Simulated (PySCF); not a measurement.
**C₄H₂F₄: NMR shielding calculation**

C₄H₂F₄, computed with GIAO PBE0/pcSseg-1 NMR shielding, non-relativistic, gas phase (PySCF 2.14.0).

The geometry comes from this level: GFN2-xTB, MD frame at 800 fs, 400 K. It belongs to a series of runs on one base structure; here: MD frame at 800 fs, 400 K. Figures and captions count atoms from 1; the log counts them from 0 in places.

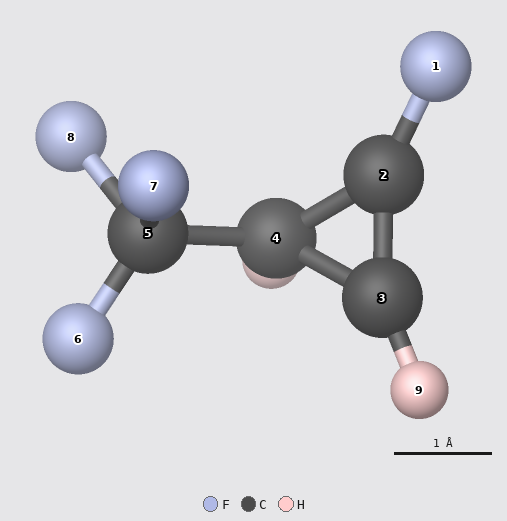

*The structure as given in the input (ball-and-stick view, seen at a tilt; atoms are numbered from 1 in the order of the input).*

Bond lengths as drawn: C–C 1.28 to 1.50 Å, C–F 1.26 to 1.43 Å and C–H 1.04 to 1.15 Å.

## Key numbers

| quantity | value |
| --- | --- |
| outcome | converged |
| total energy | −552.284963 hartree |
| HOMO | −8.22 eV |
| LUMO | −0.41 eV |
| dipole moment | 3.27 D |
| isotropic shielding, F | 203.1 to 318.5 ppm |
| isotropic shielding, C | 42.0 to 153.7 ppm |
| isotropic shielding, H | 27.3 to 27.5 ppm |
| hardware | 1 CPU thread, shared host |
| wall time | 36 s |
| peak memory | 0.72 GiB |

## The input
```
{"job": {"kind": "nmr", "xc": "PBE0", "basis": "pcSseg-1", "pop": false}, "charge": 0, "multiplicity": 1}
F     -1.169300     0.506100     2.659700
C     -1.152100    -0.100500     1.551200
C     -1.799100    -0.564900     0.547600
C     -0.302600    -0.652200     0.544000
C      0.391000     0.240300    -0.398900
F      0.483400    -0.177500    -1.635400
F     -0.099700     1.576100    -0.346200
F      1.741800     0.417200     0.026200
H     -2.568300    -1.036600     0.038300
H      0.200100    -1.686400     0.643600
```

The first line tells a small driver script what to run in PySCF; the rest is the geometry in Å.

Run as:
```bash
OMP_NUM_THREADS=1 python <driver script> task.json out
```

## Output
```
coarse grid: 9928 points
cycle   1  E = -552.0552067691  dE =  1.607e+00  |g| = 9.555e-01  |ddm| = 2.936e+00
cycle   2  E = -551.8540101492  dE =  2.012e-01  |g| = 1.510e+00  |ddm| = 1.347e+00
cycle   3  E = -552.2111130145  dE = -3.571e-01  |g| = 9.446e-02  |ddm| = 8.564e-01
cycle   4  E = -552.2124020596  dE = -1.289e-03  |g| = 4.994e-02  |ddm| = 1.018e-01
cycle   5  E = -552.2128374896  dE = -4.354e-04  |g| = 9.904e-03  |ddm| = 3.776e-02
cycle   6  E = -552.2128512961  dE = -1.381e-05  |g| = 3.833e-03  |ddm| = 9.295e-03
cycle   7  E = -552.2128539461  dE = -2.650e-06  |g| = 7.722e-04  |ddm| = 2.943e-03
final grid: 101992 points
cycle   8  E = -552.2849515322  dE = -4.055e-05  |g| = 7.461e-03  |ddm| = 2.598e-02
cycle   9  E = -552.2849382651  dE =  1.327e-05  |g| = 1.182e-02  |ddm| = 1.324e-02
cycle  10  E = -552.2849624744  dE = -2.421e-05  |g| = 9.912e-04  |ddm| = 7.648e-03
cycle  11  E = -552.2849626417  dE = -1.672e-07  |g| = 4.328e-04  |ddm| = 1.230e-03
cycle  12  E = -552.2849626774  dE = -3.576e-08  |g| = 1.560e-04  |ddm| = 4.236e-04
cycle  13  E = -552.2849626826  dE = -5.135e-09  |g| = 2.551e-05  |ddm| = 1.264e-04
cycle  14  E = -552.2849626827  dE = -1.315e-10  |g| = 8.974e-06  |ddm| = 3.225e-05
```

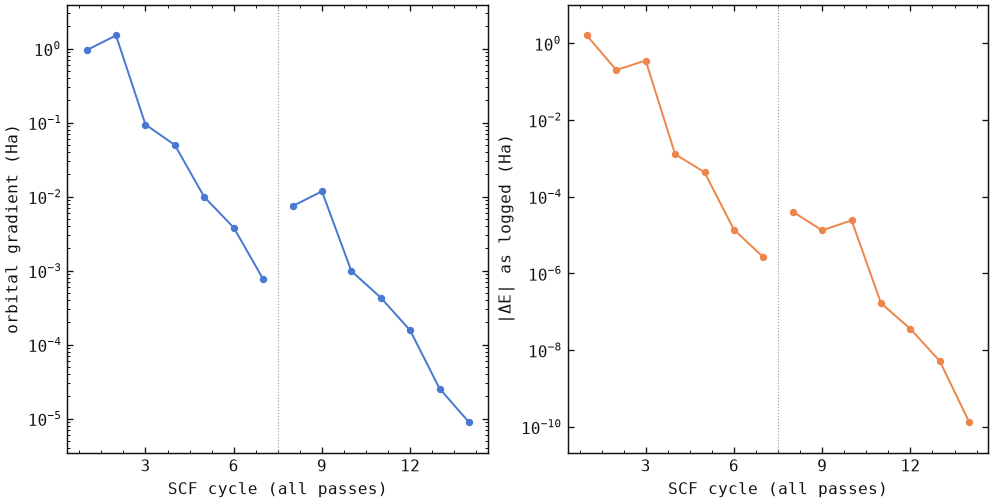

*Convergence of the self-consistent field: orbital gradient and size of the energy change against the SCF cycle. The dotted line marks the change from a coarse to the final integration grid.*

The first 7 cycles use a coarse grid, the final grid takes over at cycle 8, and the field converges after 14 cycles in all.

```
converged SCF energy = -552.2849626827

GIAO shielding tensors (ppm)
atom      isotropic    diamagn.    paramagn.     s11        s22        s33       span
  0 F      318.529     468.360    -149.832    189.610    257.321    508.656    319.045
  1 C       44.134     253.179    -209.046    -82.334     79.500    135.234    217.568
  2 C      119.522     256.776    -137.254     31.593    143.403    183.569    151.975
  3 C      153.681     245.141     -91.461    121.406    129.147    210.489     89.083
  4 C       41.950     238.258    -196.308     33.756     43.721     48.375     14.619
  5 F      258.131     471.789    -213.659    181.436    278.183    314.773    133.337
  6 F      216.675     474.281    -257.606     91.266    218.491    340.268    249.001
  7 F      203.082     474.890    -271.808     72.175    177.872    359.200    287.024
  8 H       27.482      32.219      -4.738     24.806     25.652     31.986      7.180
  9 H       27.306      26.802       0.504     21.808     26.017     34.093     12.285
```

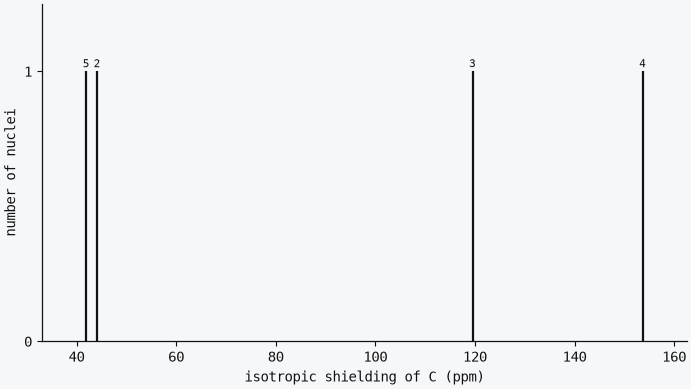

*Isotropic shieldings of the carbon nuclei in this fixed geometry, labelled by atom number; shielding grows to the right, so chemical shift grows to the left.*

The least shielded is C5 (42.0 ppm), the most shielded C4 (153.7 ppm).

Hardware: one thread of AMD EPYC. The machine was shared with other jobs.
